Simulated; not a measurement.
# Ag(100) / 3 layers Al(100) / Ag(100): resistance against film thickness, part 2 of 2

Wanted: interface resistance and thickness dependence for Ag(100) / 3 layers Al(100) / Ag(100).

unnamed code; plane-wave DFT, PBE, PAW files; ballistic transport by layer matching (Landauer), zero bias; PAW set soft_1 (the session's first sound run).

So far, junction conductance per cell (G₀): step 2 (with 3 layers) 0.660; step 3 (14 atoms, film layers 5) 0.544.

**4. With 6 layers, film layers 6**

The stack now holds 6 film layers; the k-mesh follows the cell, and the energies span -0.27 to 0.27 eV.

System of this step: Ag(100) / 6 layers Al(100) / Ag(100). The cell holds 14 atoms: 8 Ag and 6 Al. Cell: a = 2.889 Å, b = 2.889 Å, c = 28.263 Å, α = 90.0°, β = 90.0°, γ = 90.0°. It derives from Ag and Al. Regions: lead, 8 atoms (8 Ag); films, 6 atoms (6 Al). The structure is stacked along c, and the current runs across the ab planes.

Contents of input.yaml:

```yaml
crystal:
  lattice:
    - [2.8893797293, 0.0, 0.0]
    - [0.0, 2.8893797293, 0.0]
    - [0.0, 0.0, 28.2625390388]
  atoms:
    - { symbol: Ag, position: [0.0, 0.0, 0.0361450186] }
    - { symbol: Ag, position: [0.5, 0.5, 0.1084350559] }
    - { symbol: Ag, position: [0.0, 0.0, 0.1807250931] }
    - { symbol: Ag, position: [0.5, 0.5, 0.2530151304] }
    - { symbol: Al, position: [0.0, 0.0, 0.3243001242] }
    - { symbol: Al, position: [0.5, 0.5, 0.3945800745] }
    - { symbol: Al, position: [0.0, 0.0, 0.4648600248] }
    - { symbol: Al, position: [0.5, 0.5, 0.5351399752] }
    - { symbol: Al, position: [0.0, 0.0, 0.6054199255] }
    - { symbol: Al, position: [0.5, 0.5, 0.6756998758] }
    - { symbol: Ag, position: [0.0, 0.0, 0.7469848696] }
    - { symbol: Ag, position: [0.5, 0.5, 0.8192749069] }
    - { symbol: Ag, position: [0.0, 0.0, 0.8915649441] }
    - { symbol: Ag, position: [0.5, 0.5, 0.9638549814] }
kpoints:
  mp_grid: { grid: [13, 13, 1] }
hamiltonian:
  xc: pbe
  pseudopotentials: { kind: paw, paw: { folder: soft_1 } }
scf:
  occupations: { method: fermi_dirac, width: 0.1 }
output:
  transmission:
    leads: [[0, 1]]
    kmesh: [26, 26]
    e_range: [-0.27, 0.27]
    de: 0.036
  write_potential: true
  write_density: true
  volumetric_format: npy
```

On the command line:

```console
$ dft run input.yaml --threads 4 --pin off --max-ram 8192MiB --backend cpu --events-out ev --progress --plain --runs-dir out
```

Numbers of over 12 decimals in the logs are rounded to 6 here.

What it wrote:

```text
[...]
Crystal: 14 atoms, lattice volume = 235.950 Å³
Basis set: ecut = 420 eV, 4579 PW (Γ)
Bands: 102, of which v1, the nominal top of the filled ones, is band 85 counted from 1 (84 counted from 0)
Symmetry: 16 space group operations
[...]
k-points: 28 of 169
[...]
--- Transmission ---
  basis      : 69 plane waves across, 36 finite elements along
  points     : 105, standing for a mesh of 26 x 26
[...]
filled         : 17.0 meV over the level at which it is neutral
    channels       : 9.245562e-1 a spin
[...]
slowest decay  : 0.0797 /Å at (0.5000, 0.2308)
  junction   : crystal 0 to crystal 0, 0.70 to 26.92 Å
    transmission   : 4.971468e-1 a spin
[...]
resistance     : 9.3755e-4 Ω µm² beyond half of each lead's own
[key lines of the parts left out:]
SCF converged after 11 iterations
Free energy (F): -63950.054610 eV
Fermi energy:    13.377103 eV
```

It took 40 s on 4 threads of Intel Xeon Platinum 8488C (Sapphire Rapids), shared host; peak memory 1 GiB.

This step gave:

| Property | Result |
| --- | --- |
| free energy | -63950.0546 eV |
| energy at zero smearing | -63949.9830 eV |
| Fermi energy | 13.38 eV |
| step of the lead's potential | 7.6 meV |
| ballistic conductance of the lead | 8.53e14 S/m² |
| estimated errors of the lead's conductance | 0, 4.7, 0.2 % (band edges, k-mesh, distance from neutral) |
| lead conductance per cell | 0.9186 G₀ |
| conductance of the junction | 4.74e14 S/m² |
| junction conductance per cell | 0.5105 G₀ |
| estimated errors of the junction's conductance | 0.4, 0, 6.6, 2.9, 0.3 % (energy step, band edges, k-mesh, leads' steps, distance from neutral) |
| area resistance that the stack adds (contact term taken off, spin by spin) | 0.9375 fΩ m² |

Per spin. The transmission, zone mean by energy, zero at the Fermi level:

| energy (eV) | transmission, zone mean |
| --- | --- |
| -0.270 | 0.516 |
| -0.234 | 0.494 |
| -0.198 | 0.502 |
| -0.162 | 0.514 |
| -0.126 | 0.509 |
| -0.090 | 0.519 |
| -0.054 | 0.513 |
| -0.018 | 0.519 |
| 0.018 | 0.497 |
| 0.054 | 0.513 |
| 0.090 | 0.525 |
| 0.126 | 0.522 |
| 0.162 | 0.530 |
| 0.198 | 0.531 |
| 0.234 | 0.538 |
| 0.270 | 0.529 |

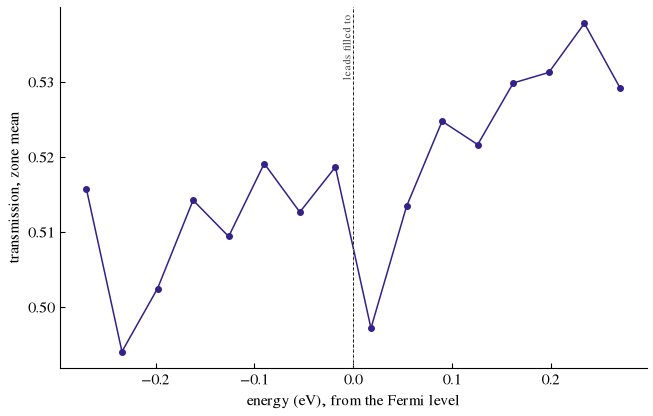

Transmission, zone mean, plotted against energy.

The conductance of the junction is 4.7e14 S/m², 6.1 % under the 5.0e14 S/m² of the last finished run, within the error estimates, leads' steps apart, of 5.6 and 6.6 %.

**5. With 8 layers, film layers 8**

The stack now holds 8 film layers; the k-mesh follows the cell, and the energies span -0.27 to 0.27 eV.

System of this step: Ag(100) / 8 layers Al(100) / Ag(100). The cell holds 16 atoms: 8 Ag and 8 Al. Cell: a = 2.889 Å, b = 2.889 Å, c = 32.235 Å, α = 90.0°, β = 90.0°, γ = 90.0°. It derives from Ag and Al. Regions: lead, 8 atoms (8 Ag); films, 8 atoms (8 Al). The structure is stacked along c, and the current runs across the ab planes.

input.yaml, the sections that differ from step 4:

```yaml
crystal:
  lattice:
    - [2.8893797293, 0.0, 0.0]
    - [0.0, 2.8893797293, 0.0]
    - [0.0, 0.0, 32.2351187184]
  atoms:
    - { symbol: Ag, position: [0.0, 0.0, 0.0316905921] }
    - { symbol: Ag, position: [0.5, 0.5, 0.0950717764] }
    - { symbol: Ag, position: [0.0, 0.0, 0.1584529607] }
    - { symbol: Ag, position: [0.5, 0.5, 0.221834145] }
    - { symbol: Al, position: [0.0, 0.0, 0.284334145] }
    - { symbol: Al, position: [0.5, 0.5, 0.3459529607] }
    - { symbol: Al, position: [0.0, 0.0, 0.4075717764] }
    - { symbol: Al, position: [0.5, 0.5, 0.4691905921] }
    - { symbol: Al, position: [0.0, 0.0, 0.5308094079] }
    - { symbol: Al, position: [0.5, 0.5, 0.5924282236] }
    - { symbol: Al, position: [0.0, 0.0, 0.6540470393] }
    - { symbol: Al, position: [0.5, 0.5, 0.715665855] }
    - { symbol: Ag, position: [0.0, 0.0, 0.778165855] }
    - { symbol: Ag, position: [0.5, 0.5, 0.8415470393] }
    - { symbol: Ag, position: [0.0, 0.0, 0.9049282236] }
    - { symbol: Ag, position: [0.5, 0.5, 0.9683094079] }
# kpoints, hamiltonian, scf, output: as in step 4
```

What it wrote:

```text
[...]
Crystal: 16 atoms, lattice volume = 269.115 Å³
Basis set: ecut = 420 eV, 5231 PW (Γ)
Bands: 106, of which v1, the nominal top of the filled ones, is band 88 counted from 1 (87 counted from 0)
Symmetry: 16 space group operations
[...]
k-points: 28 of 169
[...]
--- Transmission ---
  basis      : 69 plane waves across, 41 finite elements along
  points     : 105, standing for a mesh of 26 x 26
[...]
filled         : 40.3 meV over the level at which it is neutral
    channels       : 9.245562e-1 a spin
[...]
slowest decay  : 0.0455 /Å at (0.5000, 0.2308)
  junction   : crystal 0 to crystal 0, 0.70 to 30.89 Å
    transmission   : 4.563169e-1 a spin
[...]
resistance     : 1.1627e-3 Ω µm² beyond half of each lead's own
[key lines of the parts left out:]
SCF converged after 11 iterations
Free energy (F): -65025.052941 eV
Fermi energy:    12.717997 eV
```

Elapsed: 45 s, on 4 threads; peak memory 1.2 GiB.

This step gave:

- free energy: -65025.0529 eV
- energy at zero smearing: -65024.9643 eV
- Fermi energy: 12.72 eV
- step of the lead's potential: 4.2 meV
- ballistic conductance of the lead: 8.56e14 S/m²
- estimated errors of the lead's conductance: 0, 4.6, 0.6 % (band edges, k-mesh, distance from neutral)
- lead conductance per cell: 0.9225 G₀
- conductance of the junction: 4.29e14 S/m²
- junction conductance per cell: 0.4623 G₀
- estimated errors of the junction's conductance: 0.2, 0, 8, 2.2, 0.1 % (energy step, band edges, k-mesh, leads' steps, distance from neutral)
- area resistance that the stack adds (contact term taken off, spin by spin): 1.163 fΩ m²

Per spin. Transmission, zone mean against energy, zero at the Fermi level:

| energy (eV) | transmission, zone mean |
| --- | --- |
| -0.270 | 0.439 |
| -0.234 | 0.450 |
| -0.198 | 0.450 |
| -0.162 | 0.453 |
| -0.126 | 0.466 |
| -0.090 | 0.466 |
| -0.054 | 0.468 |
| -0.018 | 0.454 |
| 0.018 | 0.456 |
| 0.054 | 0.475 |
| 0.090 | 0.487 |
| 0.126 | 0.535 |
| 0.162 | 0.518 |
| 0.198 | 0.493 |
| 0.234 | 0.486 |
| 0.270 | 0.471 |

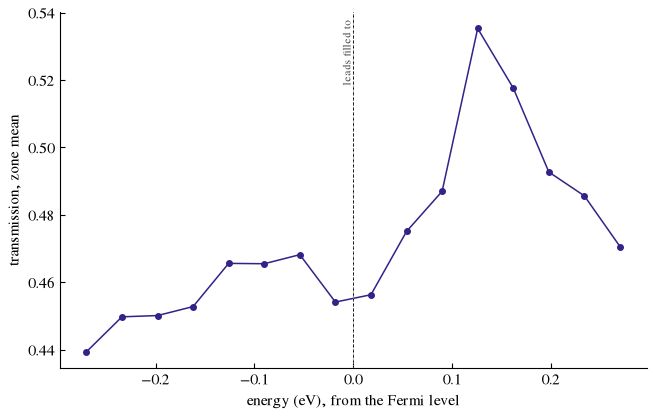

Transmission, zone mean against energy.

The conductance of the junction is 4.3e14 S/m², 9.4 % under the 4.7e14 S/m² of the last finished run, no more than the error estimates, leads' steps apart, of 6.6 and 8 % together.

**6. With 10 layers, film layers 10**

The stack now holds 10 film layers; the k-mesh follows the cell, and the energies span -0.27 to 0.27 eV.

System of this step: Ag(100) / 10 layers Al(100) / Ag(100). The cell holds 18 atoms: 8 Ag and 10 Al. Its edges and angles: a = 2.889 Å, b = 2.889 Å, c = 36.208 Å, α = 90.0°, β = 90.0°, γ = 90.0°. It derives from Ag and Al. Regions: lead, 8 atoms (8 Ag); films, 10 atoms (10 Al). The structure is stacked along c, and the current runs across the ab planes.

input.yaml, the sections that differ from step 5:

```yaml
crystal:
  lattice:
    - [2.8893797293, 0.0, 0.0]
    - [0.0, 2.8893797293, 0.0]
    - [0.0, 0.0, 36.207698398]
  atoms:
    - { symbol: Ag, position: [0.0, 0.0, 0.0282136133] }
    - { symbol: Ag, position: [0.5, 0.5, 0.0846408398] }
    - { symbol: Ag, position: [0.0, 0.0, 0.1410680664] }
    - { symbol: Ag, position: [0.5, 0.5, 0.1974952929] }
    - { symbol: Al, position: [0.0, 0.0, 0.2531380155] }
    - { symbol: Al, position: [0.5, 0.5, 0.3079962343] }
    - { symbol: Al, position: [0.0, 0.0, 0.3628544531] }
    - { symbol: Al, position: [0.5, 0.5, 0.4177126718] }
    - { symbol: Al, position: [0.0, 0.0, 0.4725708906] }
    - { symbol: Al, position: [0.5, 0.5, 0.5274291094] }
    - { symbol: Al, position: [0.0, 0.0, 0.5822873282] }
    - { symbol: Al, position: [0.5, 0.5, 0.6371455469] }
    - { symbol: Al, position: [0.0, 0.0, 0.6920037657] }
    - { symbol: Al, position: [0.5, 0.5, 0.7468619845] }
    - { symbol: Ag, position: [0.0, 0.0, 0.8025047071] }
    - { symbol: Ag, position: [0.5, 0.5, 0.8589319336] }
    - { symbol: Ag, position: [0.0, 0.0, 0.9153591602] }
    - { symbol: Ag, position: [0.5, 0.5, 0.9717863867] }
# kpoints, hamiltonian, scf, output: as in step 5
```

What it wrote:

```text
[...]
Crystal: 18 atoms, lattice volume = 302.281 Å³
Basis set: ecut = 420 eV, 5869 PW (Γ)
Bands: 110, of which v1, the nominal top of the filled ones, is band 91 counted from 1 (90 counted from 0)
Symmetry: 16 space group operations
[...]
k-points: 28 of 169
[...]
--- Transmission ---
  basis      : 69 plane waves across, 46 finite elements along
  points     : 105, standing for a mesh of 26 x 26
[...]
filled         : 44.7 meV over the level at which it is neutral
    channels       : 9.245562e-1 a spin
[...]
slowest decay  : 0.0360 /Å at (0.5000, 0.2308)
  junction   : crystal 0 to crystal 0, 0.70 to 34.86 Å
    transmission   : 4.893462e-1 a spin
[...]
resistance     : 1.1347e-3 Ω µm² beyond half of each lead's own
[key lines of the parts left out:]
SCF converged after 11 iterations
Free energy (F): -66100.084054 eV
Fermi energy:    12.191921 eV
```

Elapsed: 51 s, on 4 threads; peak memory 1.3 GiB.

This step gave:

- free energy: -66100.0841 eV
- energy at zero smearing: -66099.9880 eV
- Fermi energy: 12.19 eV
- step of the lead's potential: 9.1 meV
- ballistic conductance of the lead: 8.57e14 S/m²
- estimated errors of the lead's conductance: 0, 4.6, 0.7 % (band edges, k-mesh, distance from neutral)
- lead conductance per cell: 0.9234 G₀
- conductance of the junction: 4.34e14 S/m²
- junction conductance per cell: 0.4681 G₀
- estimated errors of the junction's conductance: 0.4, 0, 10.2, 6.2, 5.9 % (energy step, band edges, k-mesh, leads' steps, distance from neutral)
- area resistance that the stack adds (contact term taken off, spin by spin): 1.135 fΩ m²

Per spin. Transmission, zone mean against energy, zero at the Fermi level:

| energy (eV) | transmission, zone mean |
| --- | --- |
| -0.270 | 0.396 |
| -0.234 | 0.423 |
| -0.198 | 0.413 |
| -0.162 | 0.415 |
| -0.126 | 0.418 |
| -0.090 | 0.421 |
| -0.054 | 0.422 |
| -0.018 | 0.445 |
| 0.018 | 0.489 |
| 0.054 | 0.503 |
| 0.090 | 0.510 |
| 0.126 | 0.502 |
| 0.162 | 0.469 |
| 0.198 | 0.464 |
| 0.234 | 0.454 |
| 0.270 | 0.438 |

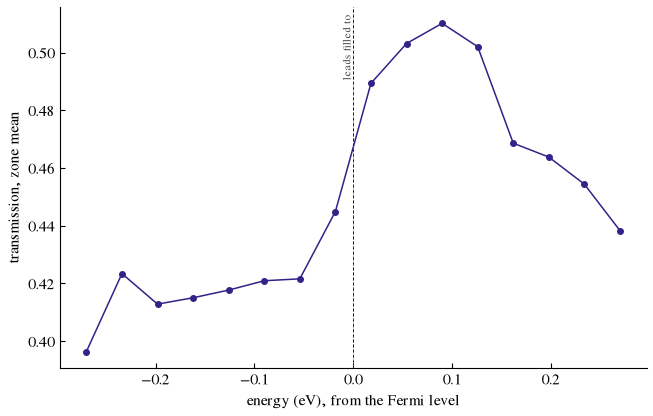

Transmission, zone mean against energy.

The conductance of the junction is 4.3e14 S/m², 1.3 % over the 4.3e14 S/m² of the last finished run, within the error estimates, leads' steps apart, of 8 and 10 %.

**7. All levels side by side**

Times are for 4 threads of Intel Xeon Platinum 8488C (Sapphire Rapids), shared host. The runs compared:

| no. | film layers | area resistance that the stack adds (contact term taken off, spin by spin) (fΩ m²) | conductance of the junction (S/m²) | time | memory (GiB) |
| --- | --- | --- | --- | --- | --- |
| 1 | 3 | 0.4619 | 6.12e14 | 84 s | 0.98 |
| 2 | 5 | 0.8131 | 5.05e14 | 41 s | 1.1 |
| 3 | 6 | 0.9375 | 4.74e14 | 40 s | 1.0 |
| 4 | 8 | 1.163 | 4.29e14 | 45 s | 1.2 |
| 5 | 10 | 1.135 | 4.34e14 | 51 s | 1.3 |

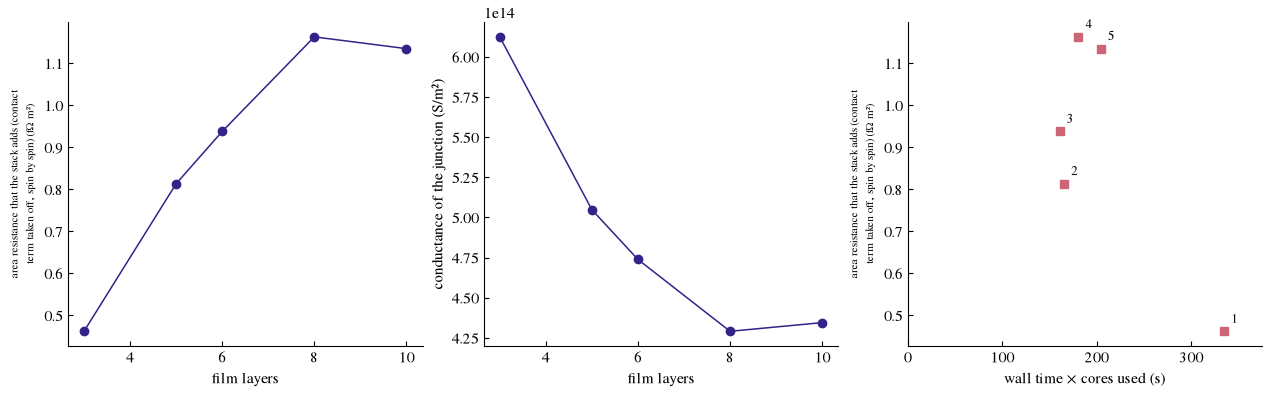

The series as plots; the last panel sets the first result against cost, with the runs numbered as in the table.

**8. With 5 layers**

This step: plane-wave DFT, PBEsol, PAW files; ballistic transport by layer matching (Landauer), zero bias; changed: scf.occupations.method = "gaussian", scf.occupations.width = 0.01, hamiltonian.xc = "pbesol"; PAW set soft_1.

System of this step: Ag(100) / 5 layers Al(100) / Ag(100). The cell holds 14 atoms: 9 Ag and 5 Al. Its edges and angles: a = 2.889 Å, b = 2.889 Å, c = 28.319 Å, α = 90.0°, β = 90.0°, γ = 90.0°. It derives from Ag and Al. Regions: lead, 9 atoms (9 Ag); films, 5 atoms (5 Al). The structure is stacked along c, and the current runs across the ab planes.

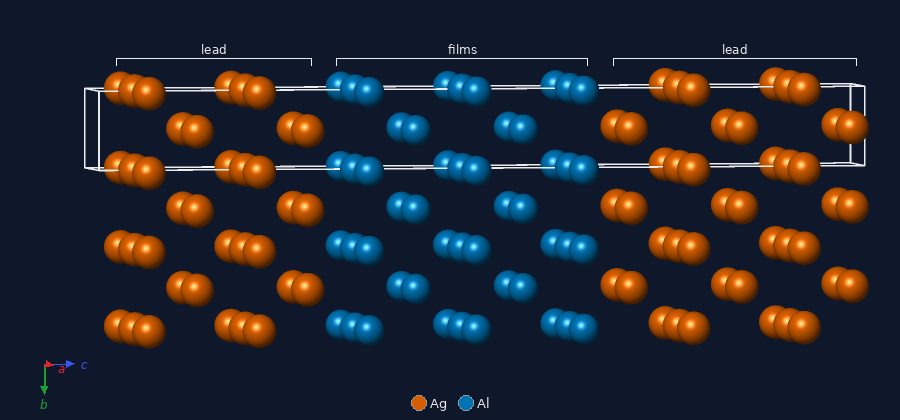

The cell of this step (silver orange, aluminium blue). 2×3×1 cells are drawn. Some periodic images of atoms are drawn too.

Contents of input.yaml:

```yaml
crystal:
  lattice:
    - [2.8893797293, 0.0, 0.0]
    - [0.0, 2.8893797293, 0.0]
    - [0.0, 0.0, 28.319349199]
  atoms:
    - { symbol: Ag, position: [0.0, 0.0, 0.0360725097] }
    - { symbol: Ag, position: [0.5, 0.5, 0.1082175292] }
    - { symbol: Ag, position: [0.0, 0.0, 0.1803625487] }
    - { symbol: Ag, position: [0.5, 0.5, 0.2525075682] }
    - { symbol: Al, position: [0.0, 0.0, 0.3236495604] }
    - { symbol: Al, position: [0.5, 0.5, 0.3937885253] }
    - { symbol: Al, position: [0.0, 0.0, 0.4639274903] }
    - { symbol: Al, position: [0.5, 0.5, 0.5340664552] }
    - { symbol: Al, position: [0.0, 0.0, 0.6042054201] }
    - { symbol: Ag, position: [0.5, 0.5, 0.6753474123] }
    - { symbol: Ag, position: [0.0, 0.0, 0.7474924318] }
    - { symbol: Ag, position: [0.5, 0.5, 0.8196374513] }
    - { symbol: Ag, position: [0.0, 0.0, 0.8917824708] }
    - { symbol: Ag, position: [0.5, 0.5, 0.9639274903] }
kpoints:
  mp_grid: { grid: [13, 13, 1] }
hamiltonian:
  xc: pbesol
  pseudopotentials: { kind: paw, paw: { folder: soft_1 }, xc_functional: pbe }
scf:
  occupations: { method: gaussian, width: 0.01 }
output:
  transmission:
    leads: [[0, 1]]
    kmesh: [26, 26]
    e_range: [-0.27, 0.27]
    de: 0.036
  write_potential: true
  write_density: true
  volumetric_format: npy
```

What it wrote:

```text
[...]
Crystal: 14 atoms, lattice volume = 236.425 Å³
Basis set: ecut = 420 eV, 4587 PW (Γ)
Bands: 112, of which v1, the nominal top of the filled ones, is band 93 counted from 1 (92 counted from 0)
Symmetry: 16 space group operations
[...]
k-points: 28 of 169
[...]
SCF iter   1: F=—  HF=-70331.270557 eV  |F-HF|=—  |Δ(HF+E_count)|=         —  Δρ=9.36e-2  dr2=2.50e2  ethr=3.10e-3  ⟨swp⟩=5.2  Hψ=10570  notcnv=0  defer=119
[...]
SCF iter  11: F=-70323.569450 eV  HF=-70323.569450 eV  |F-HF|=7.18e-8  |Δ(HF+E_count)|=   1.03e-7  Δρ=2.43e-6  dr2=7.69e-8  ethr=5.38e-11  ⟨swp⟩=9.7  Hψ=12589  notcnv=0
SCF 1 converged in 11 iterations: F = -70323.569450 eV  dr2 = 7.69e-8
[...]
transmission: 379 of 3780 steps passed
transmission: 756 of 3780 steps passed
[...]
transmission: 3780 of 3780 steps passed
SCF converged after 11 iterations
Free energy (F): -70323.569450 eV
[...]
Internal energy: -70323.569123 eV  (E = F + TS)
E sigma→0 (E₀):  -70323.569286 eV
Entropy (-TS):   -0.000326 eV (-0.023 meV/atom)
Fermi energy:    13.921494 eV
[...]
--- Band table (eV; the first three rows and the last of 28) ---
  k-point 0: bands = [... 89 lower, 10.8821, 11.0666, 11.0666, 12.3062, 13.0115, 14.6749, 15.3053, 18.1291, ... 15 higher]
  k-point 1: bands = [... 89 lower, 10.9965, 11.0616, 11.0769, 12.5884, 13.2932, 14.9855, 15.4551, 17.3611, ... 15 higher]
  k-point 2: bands = [... 89 lower, 11.0277, 11.4346, 11.6662, 13.2222, 13.9018, 15.2558, 15.7383, 15.9376, ... 15 higher]
  k-point 27: bands = [... 89 lower, 13.3787, 14.1293, 14.2256, 14.7625, 14.8172, 15.0329, 15.6185, 15.6345, ... 15 higher]
--- Transmission ---
  basis      : 69 plane waves across, 36 finite elements along
  points     : 105, standing for a mesh of 26 x 26
[...]
filled         : 70.1 meV over the level at which it is neutral
    channels       : 9.363905e-1 a spin
[...]
slowest decay  : 0.0888 /Å at (0.4231, 0.4231)
  junction   : crystal 0 to crystal 0, -0.70 to 25.58 Å
    transmission   : 5.377204e-1 a spin
[...]
resistance     : 8.0815e-4 Ω µm² beyond half of each lead's own
```

The job ended after 40 s (4 threads; peak memory 1.1 GiB; 2.6 min of CPU time).

Numbers from this step:

| Item | Value |
| --- | --- |
| free energy | -70323.5694 eV |
| energy at zero smearing | -70323.5693 eV |
| Fermi energy | 13.92 eV |
| step of the lead's potential | 3.5 meV |
| ballistic conductance of the lead | 8.62e14 S/m² |
| estimated errors of the lead's conductance | 0, 4.6, 1.2 % (band edges, k-mesh, distance from neutral) |
| lead conductance per cell | 0.9290 G₀ |
| conductance of the junction | 5.08e14 S/m² |
| junction conductance per cell | 0.5475 G₀ |
| estimated errors of the junction's conductance | 0.2, 0, 5.5, 1.1, 1.4 % (energy step, band edges, k-mesh, leads' steps, distance from neutral) |
| area resistance that the stack adds (contact term taken off, spin by spin) | 0.8082 fΩ m² |

Per spin. The transmission, zone mean by energy, zero at the Fermi level:

| energy (eV) | transmission, zone mean |
| --- | --- |
| -0.270 | 0.586 |
| -0.234 | 0.574 |
| -0.198 | 0.569 |
| -0.162 | 0.558 |
| -0.126 | 0.550 |
| -0.090 | 0.559 |
| -0.054 | 0.560 |
| -0.018 | 0.552 |
| 0.018 | 0.538 |
| 0.054 | 0.552 |
| 0.090 | 0.550 |
| 0.126 | 0.555 |
| 0.162 | 0.556 |
| 0.198 | 0.561 |
| 0.234 | 0.549 |
| 0.270 | 0.568 |

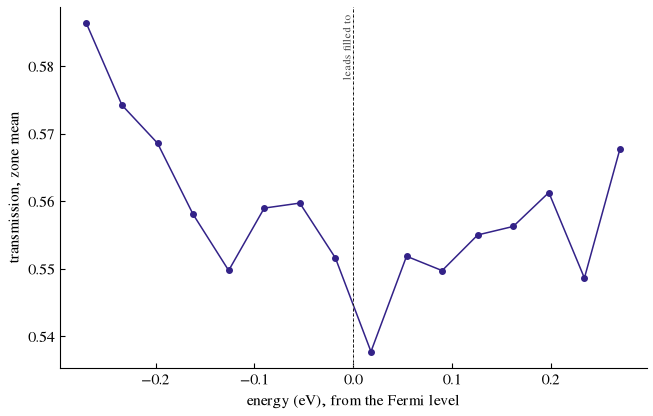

Transmission, zone mean against energy.

With the changed settings the conductance of the junction moves by 0.66 % from the earlier run's 5.0e14 S/m².

**9. What came out**

* area resistance, 3 layers: 0.462 fΩ m²
* area resistance, 5 layers: 0.813 fΩ m²
* area resistance, 6 layers: 0.938 fΩ m²
* area resistance, 8 layers: 1.16 fΩ m²
* area resistance, 10 layers: 1.13 fΩ m²

**Reading.** The stack adds 0.46 fΩ m² with 3 layers and 1.1 fΩ m² with 10. From 5 to 10 layers it grows by 40 %, though no single step exceeds the two runs' error estimates together; nothing scatters inside a perfect film, so this is no ohmic growth. Atoms sit on ideal sites and aren't relaxed. The program's error estimates for the conductances, leads' steps apart, run from 5.2 to 10 %. Al(100) is stretched by 0.94 % in plane to fit Ag(100), at its own atomic volume.

[Logs are printed without paths, hosts, clocks, repeated set-up lines and the standing remarks that a program may print on its own settings, such as how far it seeks lower states.]

[Hosts, paths, dates, database ids (printed as entryN), source tags and the programs' standing remarks are cut or masked in the printed files.]
